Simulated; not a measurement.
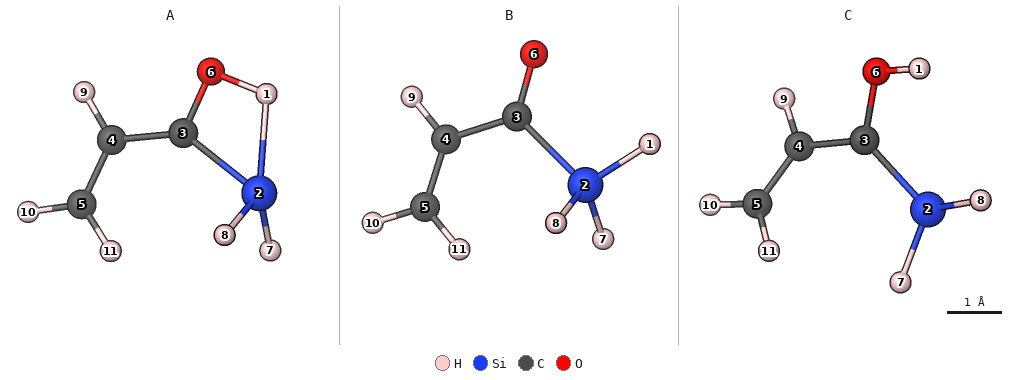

Three geometries of C$_{3}$H$_{6}$OSi: a saddle point and the two minima that it joins, in shuffled order. The picture is a ball-and-stick view, seen at a tilt. Sticks join atoms that are closer than about 1.2 times the sum of their covalent radii (a little more with hydrogen).

Stationary points at PBE0-D4/def2-TZVP, single-point energies with CCSD(T)/CBS, PBE-D4, r2SCAN-D4, RPA@PBE, BHLYP-D4, wB97X-V (def2-TZVPP where no basis is named). The energies are electronic, without zero-point or thermal terms, and both ends are the minima reached downhill from the saddle, with any fragments still in contact. CCSD(T)/CBS stands for a frozen-core estimate: MP2 correlation extrapolated from def2-TZVPP and def2-QZVPP, CCSD(T) minus MP2 from the smaller set.

Which frame is the transition state, what reaction does it lead through, and what barrier is to be expected?

Answer. Frame A is the saddle point. From B over the saddle to C, a bond forms: H1–O6 (2.96 → 1.22 → 0.96 Å). A bond breaks: H1–Si2 (1.48 → 1.88 → 2.76 Å). The saddle has one imaginary mode, 1330i cm⁻¹. With CCSD(T)/CBS the barrier is 55.9 kcal/mol from B and 29.4 kcal/mol from C, and C lies 26.6 kcal/mol above B.

```csv
level,barrier from B (kcal/mol),barrier from C (kcal/mol),C less B (kcal/mol)
CCSD(T)/CBS,55.9,29.4,26.6
PBE-D4,47.0,24.3,22.7
r2SCAN-D4,51.7,27.0,24.7
RPA@PBE,54.5,26.2,28.2
BHLYP-D4,59.5,28.7,30.8
wB97X-V,56.7,24.6,32.1
```

Against CCSD(T)/CBS, wB97X-V comes closest on the barrier from B (+0.7 kcal/mol) and PBE-D4 misses most (−8.9 kcal/mol).

Cost: 18 of the runs behind this (inputs of 11 atoms) took 1.9 s to 2.8 min of wall time each (median 4.4 s), on 4 threads of Intel Xeon Platinum 8488C. For example: PBE-D4/def2-TZVPP (3 runs), 1.9 to 2.9 s each; BHLYP-D4/def2-TZVPP (3 runs), 2.4 to 2.8 s each; wB97X-V/def2-TZVPP (3 runs), 6.5 to 7 s each; PBE0-D4/def2-TZVP vibrational analysis (3 runs), 2.5 to 2.8 min each. The times give a sense of scale, and aren't a controlled comparison. The hosts were shared with other jobs. The program was a development build.
